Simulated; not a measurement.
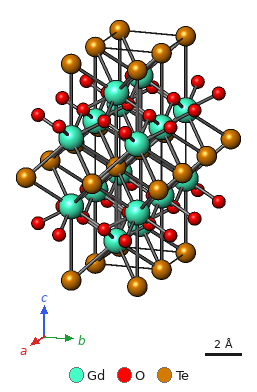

A crystal of Gd2TeO2 (a generated structure, set up in I4/mmm) (coarse preliminary run), before the relaxation. The picture is a ball-and-stick view of the conventional cell (2 times the calculation's cell), repeated 2 × 1 × 1 with one cell outlined, seen slightly off an axis. Lengths and directions refer to the drawn axes.

Theory: DFT PBE, scalar-relativistic, plane waves, PAW.

Input file:
```yaml
crystal:
  lattice:
    - [-1.98412307, 1.98412307, 6.30874084]
    - [1.98412307, -1.98412307, 6.30874084]
    - [1.98412307, 1.98412307, -6.30874084]
  atoms:
    - { symbol: Gd, position: [0.342, 0.342, 0.0], spin: 7.46 }
    - { symbol: Gd, position: [0.658, 0.658, 0.0], spin: 7.46 }
    - { symbol: O, position: [0.75, 0.25, 0.5] }
    - { symbol: O, position: [0.25, 0.75, 0.5] }
    - { symbol: Te, position: [0.0, 0.0, 0.0] }
basis:
  ecutwfc: 420
kpoints:
  mp_grid: { grid: [8, 8, 8] }
hamiltonian:
  xc: pbe
scf:
  occupations: { method: gaussian, width: 0.1 }
output:
  forces: true
  stress: true
  eigenvalues: true
  populations: true
  hubbard: { sites: [{ species: Gd, l: f }] }
magnetization:
  spin_polarized: true
relax:
  adjacent_minimum: "off"
  f_tol: 0.05
  max_steps: 80
  cell: { stress_tol: 0.5 }
```

Command:
```bash
dft run input.yaml --threads 8 --pin off --max-ram 14336MiB --backend cpu --events-out ev --progress --plain --runs-dir out
```

> What does the optimiser find from here?

After 1 accepted move (3 points after the start) the energy has fallen by 25.6 meV per cell of the calculation. Largest force component: 0.66 eV/Å at the start, 0.0026 eV/Å at the end. The pressure goes from −0.58 to −0.13 GPa. The line search rejected the trial step at point 1 of the run. The SCF was repeated once at an unchanged geometry on a basis and grid sized afresh for the cell, which shifted the energy by 2.0 meV per cell of the calculation at most. The largest moves relative to the cell, 0.043 Å, are those of Gd1 and Gd2. Gd1 goes along −c. O and Te stay in place. The drawn cell changes as follows: a = b 3.968 → 3.982 Å (+0.4 %), c 12.617 → 12.673 Å (+0.4 %); the volume changes by +1.2 %. Some distances before and after: Gd1–Te5 3.442 → 3.480 Å, Gd1–Te5 (another image) 4.315 → 4.291 Å, Gd1–O3 2.299 → 2.286 Å. The space group stays I4/mmm (No. 139).

History of the run:

```json
{"step": "0", "E − E(0), meV/atom": "0.00", "largest force component, eV/Å": "0.6641", "pressure, GPa": "-0.58", "volume, Å³/atom": "19.869", "note": ""}
{"step": "1", "E − E(0), meV/atom": "9.80", "largest force component, eV/Å": "1.0001", "pressure, GPa": "0.58", "volume, Å³/atom": "20.529", "note": "rejected"}
{"step": "2", "E − E(0), meV/atom": "-4.71", "largest force component, eV/Å": "0.0028", "pressure, GPa": "-0.17", "volume, Å³/atom": "20.099", "note": ""}
{"step": "3", "E − E(0), meV/atom": "-5.12", "largest force component, eV/Å": "0.0026", "pressure, GPa": "-0.13", "volume, Å³/atom": "20.099", "note": "same geometry, new basis"}
```

Final geometry:

```xyz
5
Lattice="-1.9912 1.9912 6.3364 1.9912 -1.9912 6.3364 1.9912 1.9912 -6.3364" Properties=species:S:1:pos:R:3 pbc="T T T"
Gd    1.9912    1.9912   -2.0451
Gd    1.9912    1.9912    2.0451
O     0.0000    1.9912    3.1682
O     1.9912    0.0000    3.1682
Te    0.0000    0.0000   12.6727
```

The PBE cell relaxation behind this (5 atoms in its input) took 23 s (wall time) on 8 threads of Arm Neoverse V2, with a peak memory of 0.88 GiB. The host was shared, and the program was a development build.
